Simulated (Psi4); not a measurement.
# C3H7Br (1-bromopropane) at PBE/def2-SVP

What is the energy change on altering one bond length of C3H7Br (1-bromopropane) at PBE/def2-SVP? 

The calculation is run with Psi4 1.11.

3 further runs of the same task are left out: 2 that didn't finish, 1 set aside as unsound or not needed.

### 1 The system as given

C3H7Br: 11 atoms, total charge 0, spin state singlet. As SMILES, `CCCBr`. The coordinates come from a PBE0-D4/def2-TZVP relaxation. This is one conformer, not always the lowest.

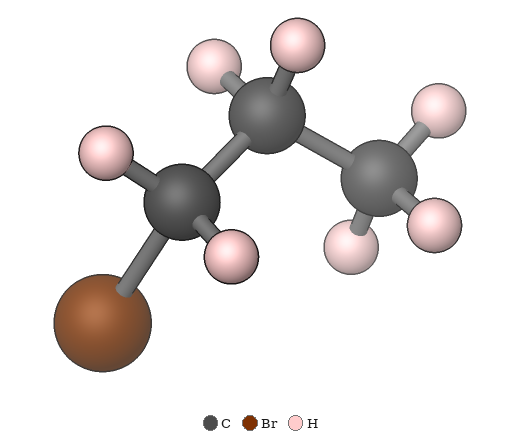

The structure, seen from a chosen angle (carbon dark grey, bromine brown, hydrogen pink).

### 2 A single-point energy at PBE/def2-SVP

File c3h7br.json:

```json
{
 "schema_name": "qcschema_input",
 "schema_version": 1,
 "molecule": {
  "schema_name": "qcschema_molecule",
  "schema_version": 2,
  "symbols": ["C", "C", "C", "Br", "H", "H", "H", "H", "H", "H", "H"],
  "geometry": [-1.04955389, 2.22288484, 0.32994618, -0.43973927, -0.48792729, 1.03613683, 1.41956226, -1.76387036, -0.71148189, 0.08050233, -2.20190888, -4.12262651, -1.92846551, 2.32228443, -1.53370172, -2.34855163, 3.06419091, 1.6939505, 0.66027031, 3.38242079, 0.28534864, -2.16940559, -1.61533789, 1.131568, 0.40175577, -0.54461907, 2.93096522, 3.14544913, -0.66575051, -0.9439182, 1.89841886, -3.66115539, -0.08069131],
  "molecular_charge": 0,
  "molecular_multiplicity": 1,
  "fix_symmetry": "c1",
  "fix_com": true,
  "fix_orientation": true
 },
 "driver": "energy",
 "model": {
  "method": "pbe",
  "basis": "def2-SVP"
 },
 "keywords": {
  "reference": "rks",
  "puream": true,
  "e_convergence": 1e-09,
  "d_convergence": 1e-08,
  "scf_type": "pk",
  "dft_radial_points": 99,
  "dft_spherical_points": 590,
  "scf_properties": ["MAYER_INDICES", "LOWDIN_CHARGES", "WIBERG_LOWDIN_INDICES"]
 }
}
```

On the command line:

```bash
$ psi4 --qcschema c3h7br.json -n 1 --memory 1600MB
```

stdout:

```text
Psi4 1.11 release

   => Loading Basis Set <=

    Name: DEF2-SVP
    Role: ORBITAL
    Keyword: BASIS

         ---------------------------------------------------------
                                   SCF
                              RKS Reference
                        1 Threads,   1525 MiB Core
         ---------------------------------------------------------

  ==> Geometry <==

    Molecular point group: c1
    Full point group: C1

    Geometry (in Bohr), charge = 0, multiplicity = 1:

       Center              X                  Y                   Z               Mass
    ------------   -----------------  -----------------  -----------------  -----------------
         C           -1.049553890000     2.222884840000     0.329946180000    12.000000000000
         C           -0.439739270000    -0.487927290000     1.036136830000    12.000000000000
         C            1.419562260000    -1.763870360000    -0.711481890000    12.000000000000
         BR           0.080502330000    -2.201908880000    -4.122626510000    78.918337600000
         H           -1.928465510000     2.322284430000    -1.533701720000     1.007825032230
         H           -2.348551630000     3.064190910000     1.693950500000     1.007825032230
         H            0.660270310000     3.382420790000     0.285348640000     1.007825032230
         H           -2.169405590000    -1.615337890000     1.131568000000     1.007825032230
         H            0.401755770000    -0.544619070000     2.930965220000     1.007825032230
         H            3.145449130000    -0.665750510000    -0.943918200000     1.007825032230
         H            1.898418860000    -3.661155390000    -0.080691310000     1.007825032230

  Running in c1 symmetry.

  Rotational constants: A =      0.36137  B =      0.03276  C =      0.03105 [cm^-1]
  Rotational constants: A =  10833.74103  B =    982.06172  C =    930.72977 [MHz]
  Nuclear repulsion =  245.542620496683469

  Charge       = 0
  Multiplicity = 1
  Electrons    = 60
  Nalpha       = 30
  Nbeta        = 30

  ==> Algorithm <==

  SCF Algorithm Type is PK.
  DIIS enabled.
  MOM disabled.
  Fractional occupation disabled.
  Guess Type is SAD.
  Energy threshold   = 1.00e-09
  Density threshold  = 1.00e-08
  Integral threshold = 1.00e-12

  ==> Primary Basis <==

  Basis Set: DEF2-SVP
    Blend: DEF2-SVP
    Number of shells: 51
    Number of basis functions: 109
    Number of Cartesian functions: 115
    Spherical Harmonics?: true
    Max angular momentum: 2

  ==> DFT Potential <==

   => LibXC <=

    Version 7.1.2

   => Composite Functional: PBE <=

    PBE GGA Exchange-Correlation Functional

    Deriv               =              1
    GGA                 =           TRUE
    Meta                =          FALSE

    Exchange Hybrid     =          FALSE
    MP2 Hybrid          =          FALSE

   => Exchange Functionals <=

    1.0000     XC_GGA_X_PBE

   => Correlation Functionals <=

    1.0000     XC_GGA_C_PBE

   => LibXC Density Thresholds  <==

    XC_GGA_C_PBE:  1.00E-12
    XC_GGA_X_PBE:  1.00E-15

   => Molecular Quadrature <=

    Radial Scheme          =       TREUTLER
    Pruning Scheme         =           NONE
    Nuclear Scheme         =       TREUTLER

    Blocking Scheme        =         OCTREE
    BS radius alpha        =              1
    Pruning alpha          =              1
    Radial Points          =             99
    Spherical Points       =            590
    Total Points           =         598217
    Total Blocks           =           4247
    Max Points             =            256
    Max Functions          =            106
    Weights Tolerance      =       1.00E-15

  ==> Integral Setup <==

  Using in-core PK algorithm.
   Calculation information:
      Number of atoms:                  11
      Number of AO shells:              51
      Number of primitives:            101
      Number of atomic orbitals:       115
      Number of basis functions:       109

      Integral cutoff                 1.00e-12
      Number of threads:                 1

  Performing in-core PK
  Using 35946020 doubles for integral storage.
  We computed 794792 shell quartets total.
  Whereas there are 879801 unique shell quartets.

  ==> DiskJK: Disk-Based J/K Matrices <==

    J tasked:                  Yes
    K tasked:                   No
    wK tasked:                  No
    Memory [MiB]:             1076
    Schwarz Cutoff:          1E-12

  Cached 4.6% of DFT collocation blocks in 0.065 [GiB].

  Minimum eigenvalue in the overlap matrix is 2.7223999577E-03.
  Reciprocal condition number of the overlap matrix is 4.3380130224E-04.
    Using symmetric orthogonalization.

  ==> Pre-Iterations <==

  SCF Guess: Superposition of Atomic Densities via on-the-fly atomic UHF (no occupation information).

   -------------------------
    Irrep   Nso     Nmo
   -------------------------
     A        109     109
   -------------------------
    Total     109     109
   -------------------------

  ==> Iterations <==

                        Total Energy        Delta E     RMS |[F,P]|

   @RKS iter SAD: -2689.94798283610862   -2.68995e+03   0.00000e+00
   @RKS iter   1: -2690.99180604018648   -1.04382e+00   1.51102e-02 ADIIS/DIIS
   @RKS iter   2: -2690.30553560029875    6.86270e-01   1.77524e-02 ADIIS/DIIS
   @RKS iter   3: -2691.67207362685667   -1.36654e+00   3.40443e-03 ADIIS/DIIS
   @RKS iter   4: -2691.72772134840534   -5.56477e-02   9.61968e-04 ADIIS/DIIS
   @RKS iter   5: -2691.73187468640162   -4.15334e-03   5.23068e-04 ADIIS/DIIS
   @RKS iter   6: -2691.73363978041652   -1.76509e-03   6.68012e-05 DIIS
   @RKS iter   7: -2691.73366337769903   -2.35973e-05   2.04113e-05 DIIS
   @RKS iter   8: -2691.73366619815624   -2.82046e-06   4.31666e-06 DIIS
   @RKS iter   9: -2691.73366631902809   -1.20872e-07   1.03497e-06 DIIS
   @RKS iter  10: -2691.73366632524176   -6.21367e-09   2.68745e-07 DIIS
   @RKS iter  11: -2691.73366632569014   -4.48381e-10   4.32151e-08 DIIS
   @RKS iter  12: -2691.73366632569787   -7.73070e-12   7.24413e-09 DIIS
  Energy and wave function converged.

  ==> Post-Iterations <==

   Electrons on quadrature grid:
      Ntotal   =   59.9999984071 ; deviation = -1.593e-06

    Orbital Energies [Eh]
    ---------------------

    Doubly Occupied:

       1A   -480.919687     2A    -61.760556     3A    -55.691530
       4A    -55.687437     5A    -55.687354     6A     -9.944256
       7A     -9.907309     8A     -9.889459     9A     -8.385951
      10A     -6.267534    11A     -6.253808    12A     -6.253521
      13A     -2.468876    14A     -2.465436    15A     -2.465216
      16A     -2.455044    17A     -2.455042    18A     -0.749651
      19A     -0.683027    20A     -0.604673    21A     -0.524759
      22A     -0.423173    23A     -0.416191    24A     -0.378275
      25A     -0.345022    26A     -0.322494    27A     -0.313366
      28A     -0.297111    29A     -0.233817    30A     -0.230870

    Virtual:

      31A     -0.020249    32A      0.036044    33A      0.072671
      34A      0.077765    35A      0.097993    36A      0.107334
      37A      0.123552    38A      0.131321    39A      0.165134
      40A      0.202374    41A      0.314272    42A      0.347468
      43A      0.366652    44A      0.379489    45A      0.396921
      46A      0.413418    47A      0.452310    48A      0.489090
      49A      0.516222    50A      0.532744    51A      0.543817
      52A      0.554701    53A      0.572332    54A      0.586367
      55A      0.593978    56A      0.606891    57A      0.626166
      58A      0.634834    59A      0.649425    60A      0.653361
      61A      0.665718    62A      0.677181    63A      0.709088
      64A      0.748167    65A      0.808375    66A      0.930960
      67A      0.977386    68A      1.027682    69A      1.106260
      70A      1.133356    71A      1.225426    72A      1.299270
      73A      1.441028    74A      1.478805    75A      1.521248
      76A      1.655348    77A      1.667641    78A      1.696430
      79A      1.708797    80A      1.727051    81A      1.747422
      82A      1.754744    83A      1.778165    84A      1.800843
      85A      1.826805    86A      1.875944    87A      1.916388
      88A      1.987259    89A      2.055533    90A      2.155323
      91A      2.218987    92A      2.276030    93A      2.326742
      94A      2.374130    95A      2.467509    96A      2.491742
      97A      2.525353    98A      2.657899    99A      2.764331
     100A      2.816781   101A      2.848854   102A      2.893237
     103A      2.952951   104A      2.973556   105A      3.344513
     106A      3.358246   107A      3.450209   108A      3.458259
     109A      3.673071

    Final Occupation by Irrep:
              A
    DOCC [    30 ]
    NA   [    30 ]
    NB   [    30 ]

  @RKS Final Energy: -2691.73366632569787

   => Energetics <=

    Nuclear Repulsion Energy =            245.5426204966834689
    One-Electron Energy =               -4228.7455837159686780
    Two-Electron Energy =                1401.1108006931549426
    DFT Exchange-Correlation Energy =    -109.6415037995677295
    Empirical Dispersion Energy =           0.0000000000000000
    VV10 Nonlocal Energy =                  0.0000000000000000
    Total Energy =                      -2691.7336663256978682

Computation Completed

Properties will be evaluated at   0.000000,   0.000000,   0.000000 [a0]

Properties computed using the SCF density matrix

 Multipole Moments:

 ------------------------------------------------------------------------------------
     Multipole            Electronic (a.u.)      Nuclear  (a.u.)        Total (a.u.)
 ------------------------------------------------------------------------------------

 L = 1.  Multiply by 2.5417464519 to convert [e a0] to [Debye]
 Dipole X            :         -1.8698394            2.0586675            0.1888281
 Dipole Y            :         75.0913590          -74.9582544            0.1331046
 Dipole Z            :        137.5916479         -136.8808000            0.7108479
 Magnitude           :                                                    0.7474474

 ------------------------------------------------------------------------------------
  Lowdin Charges: (a.u.)
   Center  Symbol    Alpha    Beta     Spin     Total
       1     C     3.03494  3.03494  0.00000 -0.06989
       2     C     3.03176  3.03176  0.00000 -0.06352
       3     C     3.04352  3.04352  0.00000 -0.08703
       4    BR    17.49291 17.49291  0.00000  0.01417
       5     H     0.48703  0.48703  0.00000  0.02593
       6     H     0.48502  0.48502  0.00000  0.02996
       7     H     0.48694  0.48694  0.00000  0.02612
       8     H     0.48476  0.48476  0.00000  0.03048
       9     H     0.48234  0.48234  0.00000  0.03531
      10     H     0.48584  0.48584  0.00000  0.02832
      11     H     0.48493  0.48493  0.00000  0.03014

  Total alpha = 30.00000, Total beta = 30.00000, Total charge = -0.00000

  Mayer Bond Indices:

  Irrep: 1 Size: 11 x 11

                 1                   2                   3                   4                   5

    1     0.00000000000000     1.11440554522163    -0.01239793211908     0.00190321492658     0.96326420176348
    2     1.11440554522163     0.00000000000000     1.08302023666082    -0.01367337875213     0.00713055623383
    3    -0.01239793211908     1.08302023666082     0.00000000000000     1.01940779942118    -0.00180026555497
    4     0.00190321492658    -0.01367337875213     1.01940779942118     0.00000000000000     0.03327022304995
    5     0.96326420176348     0.00713055623383    -0.00180026555497     0.03327022304995     0.00000000000000
    6     0.96279464422871     0.01484991109815     0.00673689912050     0.00112831717219    -0.00113750464783
    7     0.96601660284380     0.00647233774895     0.00185923803187     0.00031025804197    -0.00187157937623
    8     0.00188400191193     0.93787938393213     0.00730597698783     0.01426634578447    -0.00142964384943
    9     0.00454867130496     0.92126861153787     0.01737703728886     0.02783113339837     0.01308891785079
   10     0.00054508510097     0.00589738123190     0.94511321665746     0.00504860508025    -0.00035211898000
   11     0.00952394090174     0.00838670628611     0.94735771666974     0.00638517198825     0.00048722786433

                 6                   7                   8                   9                  10

    1     0.96279464422871     0.96601660284380     0.00188400191193     0.00454867130496     0.00054508510097
    2     0.01484991109815     0.00647233774895     0.93787938393213     0.92126861153787     0.00589738123190
    3     0.00673689912050     0.00185923803187     0.00730597698783     0.01737703728886     0.94511321665746
    4     0.00112831717219     0.00031025804197     0.01426634578447     0.02783113339837     0.00504860508025
    5    -0.00113750464783    -0.00187157937623    -0.00142964384943     0.01308891785079    -0.00035211898000
    6     0.00000000000000    -0.00231634003169    -0.00069200320940    -0.00073332482525     0.00077002375665
    7    -0.00231634003169     0.00000000000000     0.01393089124699    -0.00128001281695     0.00601245448006
    8    -0.00069200320940     0.01393089124699     0.00000000000000    -0.00213607367059     0.01531572663651
    9    -0.00073332482525    -0.00128001281695    -0.00213607367059     0.00000000000000    -0.00126919421429
   10     0.00077002375665     0.00601245448006     0.01531572663651    -0.00126919421429     0.00000000000000
   11     0.00390445215225     0.00060884222604    -0.00109977161870    -0.00082036610958    -0.00337944110754

                11

    1     0.00952394090174
    2     0.00838670628611
    3     0.94735771666974
    4     0.00638517198825
    5     0.00048722786433
    6     0.00390445215225
    7     0.00060884222604
    8    -0.00109977161870
    9    -0.00082036610958
   10    -0.00337944110754
   11     0.00000000000000

  Atomic Valences:

 #  #
 Irrep: 1
      1:    4.012487976084733
      2:    4.085637291199282
      3:    4.013979923164224
      4:    1.095877690111095
      5:    1.010650014353923
      6:    0.985305074814286
      7:    0.989742692394811
      8:    0.985224834151749
      9:    0.977875399744203
     10:    0.973701738641975
     11:    0.971354479252660

  Wiberg Bond Indices using Orthogonal Lowdin Orbitals:

  Irrep: 1 Size: 11 x 11

                 1                   2                   3                   4                   5

    1     0.00000000000000     1.06465321509555     0.05274803807499     0.01538061747912     0.95547374903529
    2     1.06465321509555     0.00000000000000     1.07921060200838     0.06966569054260     0.04070020616639
    3     0.05274803807499     1.07921060200838     0.00000000000000     1.14109427106034     0.00583586105527
    4     0.01538061747912     0.06966569054260     1.14109427106034     0.00000000000000     0.02476063399684
    5     0.95547374903529     0.04070020616639     0.00583586105527     0.02476063399684     0.00000000000000
    6     0.95734870854025     0.04423911532276     0.01310347105175     0.00134525037547     0.03337392331859
    7     0.95900775992860     0.04014432882468     0.00614305722611     0.00098833491082     0.03331932568837
    8     0.03988214179901     0.93131936877470     0.04260982515594     0.01458653172034     0.00375521945237
    9     0.04024676967353     0.91782247347775     0.04836087705271     0.02871197428248     0.01369214681593
   10     0.00690970272558     0.04209036011885     0.95293830248121     0.04674592707071     0.00042535011463
   11     0.01231219258794     0.04541359314421     0.95345891867312     0.04748866275752     0.00073128674479

                 6                   7                   8                   9                  10

    1     0.95734870854025     0.95900775992860     0.03988214179901     0.04024676967353     0.00690970272558
    2     0.04423911532276     0.04014432882468     0.93131936877470     0.91782247347775     0.04209036011885
    3     0.01310347105175     0.00614305722611     0.04260982515594     0.04836087705271     0.95293830248121
    4     0.00134525037547     0.00098833491082     0.01458653172034     0.02871197428248     0.04674592707071
    5     0.03337392331859     0.03331932568837     0.00375521945237     0.01369214681593     0.00042535011463
    6     0.00000000000000     0.03321062264875     0.00345075306652     0.00356338808826     0.00074480851701
    7     0.03321062264875     0.00000000000000     0.01393546166758     0.00376857386357     0.00295260440934
    8     0.00345075306652     0.01393546166758     0.00000000000000     0.03364462409752     0.01470893957901
    9     0.00356338808826     0.00376857386357     0.03364462409752     0.00000000000000     0.00292579280194
   10     0.00074480851701     0.00295260440934     0.01470893957901     0.00292579280194     0.00000000000000
   11     0.00161376166647     0.00063840294538     0.00348855292746     0.00396542162461     0.03436842851034

                11

    1     0.01231219258794
    2     0.04541359314421
    3     0.95345891867312
    4     0.04748866275752
    5     0.00073128674479
    6     0.00161376166647
    7     0.00063840294538
    8     0.00348855292746
    9     0.00396542162461
   10     0.03436842851034
   11     0.00000000000000

  Atomic Valences:

 #  #
 Irrep: 1
      1:    4.103962894939871
      2:    4.275258953475856
      3:    4.295503223839835
      4:    1.390767894196227
      5:    1.112067702388468
      6:    1.091993802595826
      7:    1.094108472113200
      8:    1.101381418240443
      9:    1.096702041778303
     10:    1.104810216328628
     11:    1.103479221581851

	total time  =         20 seconds =       0.33 minutes

    Psi4 run time: 0:00:20.08
```

The result, in JSON:

```text
{
 "driver": "energy",
 "model": {
  "method": "pbe",
  "basis": "def2-SVP"
 },
 "success": true,
 "return_result": -2691.733666325698,
 "properties": {
  "calcinfo_nbasis": 109,
  "calcinfo_nmo": 109,
  "calcinfo_nalpha": 30,
  "calcinfo_nbeta": 30,
  "calcinfo_natom": 11,
  "nuclear_repulsion_energy": 245.54262049668347,
  "return_energy": -2691.733666325698,
  "scf_one_electron_energy": -4228.745583715969,
  "scf_two_electron_energy": 1401.110800693155,
  "scf_xc_energy": -109.64150379956773,
  "scf_dipole_moment": [0.18882812053433073, 0.13310462094598563, 0.7108478704360266],
  "scf_total_energy": -2691.733666325698,
  "scf_iterations": 12
 }
}
```

Wall time 21 s (1 thread of Intel Xeon 6975P-C (Granite Rapids), shared host); peak memory 0.61 GiB.

[end of part 1 of 2]
